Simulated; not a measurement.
**GaH5N2O: density, localisation and related maps**

Input file:

```
crystal:
  periodic: [false, false, false]
  atoms:
    - { symbol: Ga, position_ang: [0.0, 0.0, 0.0] }
    - { symbol: O, position_ang: [0.0, 0.0, 1.79] }
    - { symbol: H, position_ang: [-0.9095, -0.2814, 2.1271] }
    - { symbol: "N", position_ang: [1.6714, 0.0, -0.965] }
    - { symbol: H, position_ang: [2.138, -0.9179, -1.2168] }
    - { symbol: H, position_ang: [2.1227, 0.9179, -1.2432] }
    - { symbol: "N", position_ang: [-1.6714, 0.0, -0.965] }
    - { symbol: H, position_ang: [-2.3403, -0.8164, -0.8664] }
    - { symbol: H, position_ang: [-1.9204, 0.8164, -1.5936] }
basis:
  gaussian: { orbitals: def2-SVP }
hamiltonian:
  xc: pbe0
relax:
  f_tol: 0.02
  max_steps: 40
output:
  orbitals: {}
```

Command:

```sh
dft run input.yaml --threads 2 --pin off --max-ram 3072MiB --backend cpu --events-out ev --progress --plain --runs-dir out
```

The fields are those of the run's last geometry, not of the input's.

These are results of RKS PBE0/def2-SVP, not measurements.

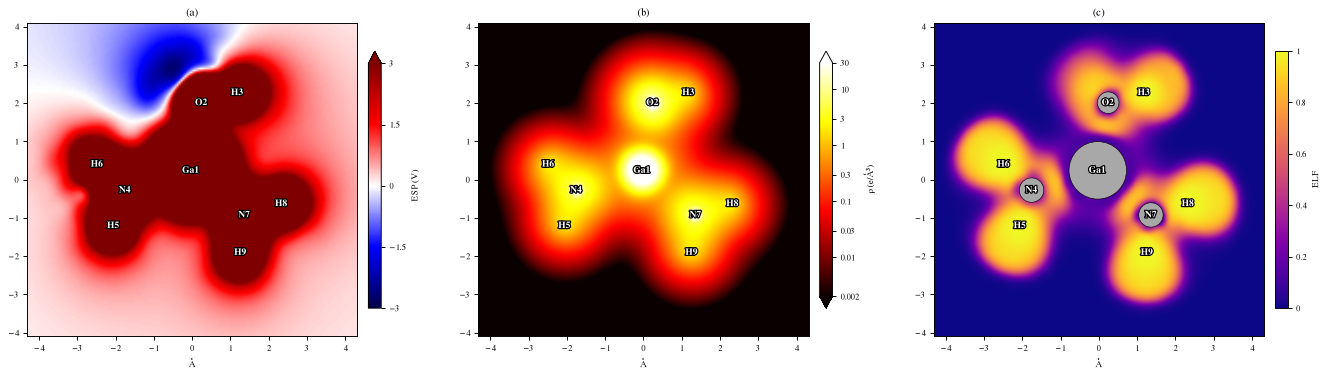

Figure 1. (a) molecular electrostatic potential; (b) electron density; (c) electron localisation function on the plane of atoms Ga1, O2 and H3. Grey discs cover the atomic cores in the ELF map.

Question: What does the map show?

Answer: The section cuts through Ga, O, H and N sites.
Ga–O (1.79 Å): ρ is about 0.86 e/Å³ halfway; the ELF peaks at about 0.85 in the valence shell of O, 0.6 Å from its nucleus, and is about 0.20 at the midpoint.
Ga–N (1.81 Å): the density is about 0.92 e/Å³ at the midpoint; the ELF peaks at about 0.85 in the valence shell of N, 0.6 Å from its nucleus, and is about 0.30 at the midpoint.
O–H (0.96 Å): ρ is about 3.6 e/Å³ halfway; the ELF climbs to about 1 towards the hydrogen, as it does in any bond to H (a covalent bond by its length).
N–H (1.01 Å): ρ is about 2.8 e/Å³ halfway; the ELF climbs to about 1 towards the hydrogen; a covalent bond by its length.
The ELF also peaks beside O2, away from the bonds: lone-pair regions.
In this plane, outside the dense part of the molecule, the potential is most negative (−2.7 V) near O2.

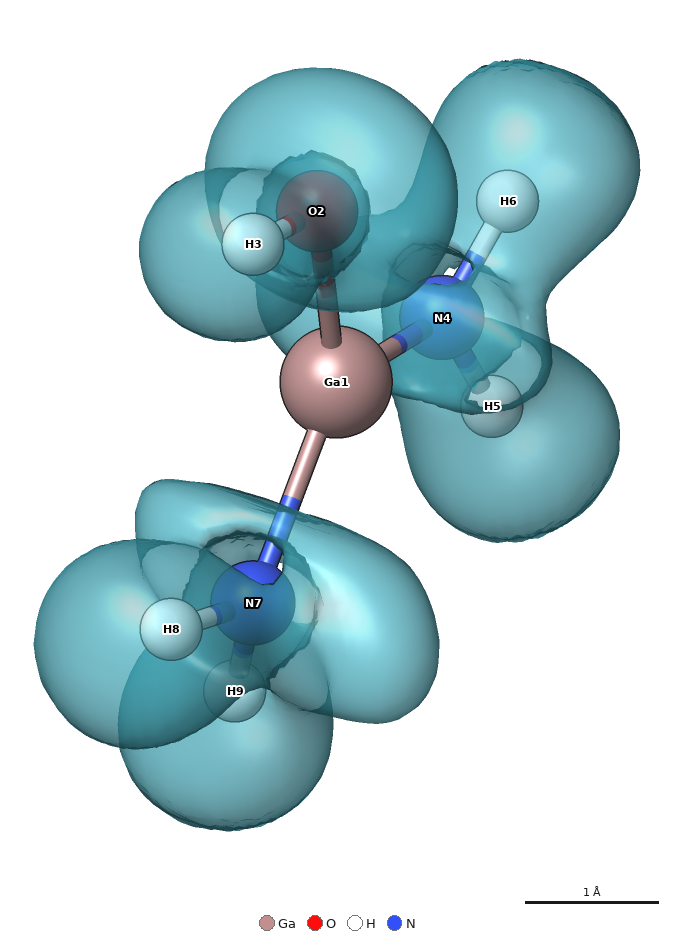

Figure 2. Isosurface of the ELF at 0.75 (cyan), seen at an oblique angle. Core shells and regions of very low density are left out.

Question: Identify the bonds, lone pairs and shells in this picture.

Answer: The ELF exceeds this value in two joined regions spread over several atoms (H, N), in which their bonds and any lone pairs are merged and one joined region spread over several atoms (H, O), in which their bonds and any lone pairs are merged.

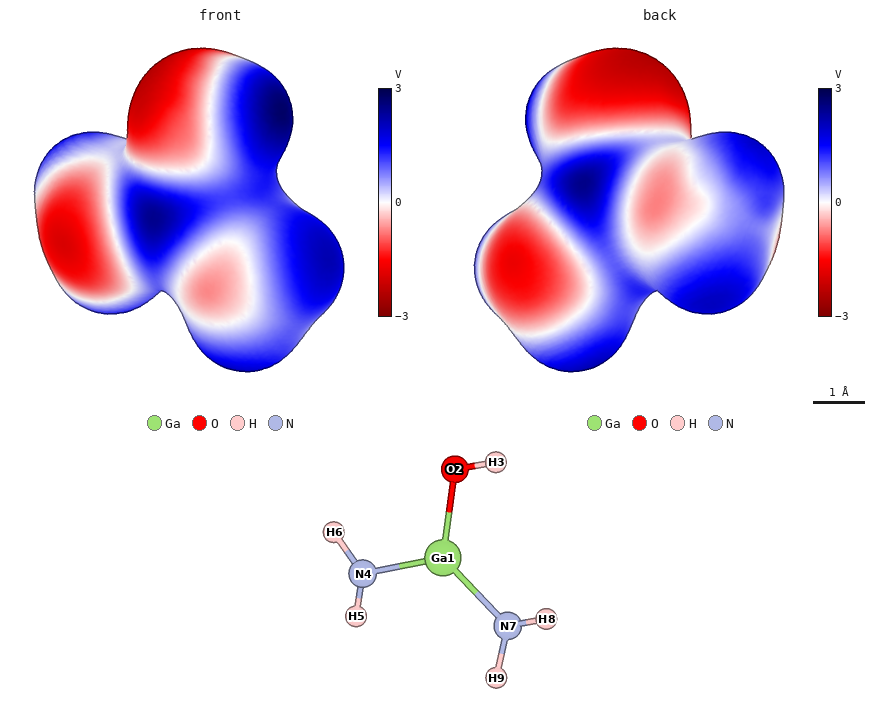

Figure 3. The molecular electrostatic potential painted on the density surface at 0.004 e/bohr³, seen from the front and from behind; the colour scale runs from red (negative) to blue (positive). The bare structure is drawn below in the same view.

Question: Where is the surface potential most negative and most positive?

Answer: The most negative region (about −2.3 V, or −53 kcal/mol for a unit charge) lies over O2, the most positive (about +2.6 V, or +60 kcal/mol for a unit charge) over H3. O2 is a likely acceptor of a hydrogen bond.

The PBE0/def2-SVP relaxation behind this (9 atoms in its input) took 39 s on 2 threads of Arm Neoverse V1, with a peak memory of 0.21 GiB. The host was shared, and the program was a development build.
